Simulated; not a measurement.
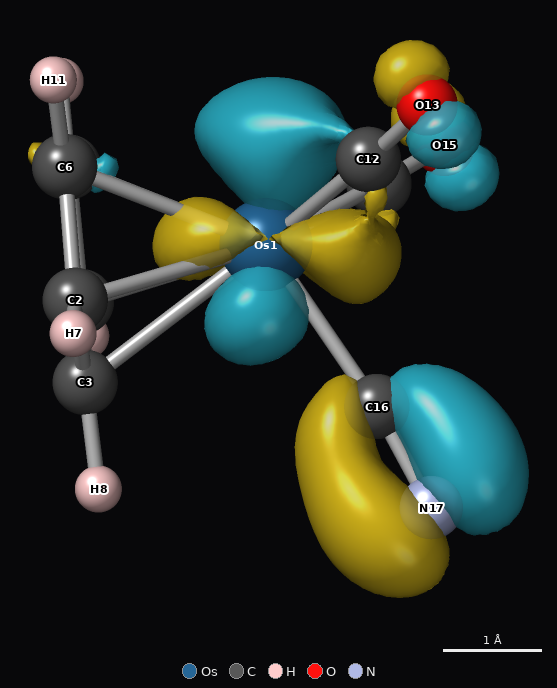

The picture shows: C₈H₅NO₂Os. The HOMO−1 at ±0.15 Å⁻³ᐟ² (yellow and cyan are the two phases), seen at a tilt.

Geometry: PBE-D4/def2-SVP; core potentials replace the inner electrons of Os.

Theory: RKS PBE0-D4/def2-TZVP.

| atom | x (Å) | y (Å) | z (Å) |
| --- | --- | --- | --- |
| Os | 0.0626 | 0.0996 | -0.6556 |
| C | 0.7069 | -1.0067 | 1.2701 |
| C | -0.7281 | -0.9898 | 1.2378 |
| C | -1.1728 | 0.3685 | 1.2917 |
| C | 0.0010 | 1.2140 | 1.3619 |
| C | 1.1543 | 0.3666 | 1.3496 |
| H | 1.3425 | -1.8992 | 1.2645 |
| H | -1.3745 | -1.8709 | 1.1389 |
| H | -2.2156 | 0.7059 | 1.2969 |
| H | 0.0040 | 2.3078 | 1.4422 |
| H | 2.1978 | 0.6994 | 1.4130 |
| C | 1.5771 | 0.0170 | -1.7766 |
| O | 2.5418 | -0.0317 | -2.4241 |
| C | -0.7156 | 1.4019 | -1.7789 |
| O | -1.2102 | 2.2312 | -2.4267 |
| C | -0.8134 | -1.3549 | -1.7391 |
| N | -1.3578 | -2.2587 | -2.2656 |

Q: Describe this orbital and give its energy.

A: Its weight (Hirshfeld) is mainly on Os1 (about 40 %), N17 (about 25 %) and C16 (about 10 %). Its energy is −7.44 eV.

The PBE0-D4/def2-TZVP single point behind this (17 atoms in its input) needed 2.7 s (wall time) on one NVIDIA H100 GPU, with 2 threads of AMD EPYC 7R13. The host and GPU were shared with other jobs. The program was a development build.
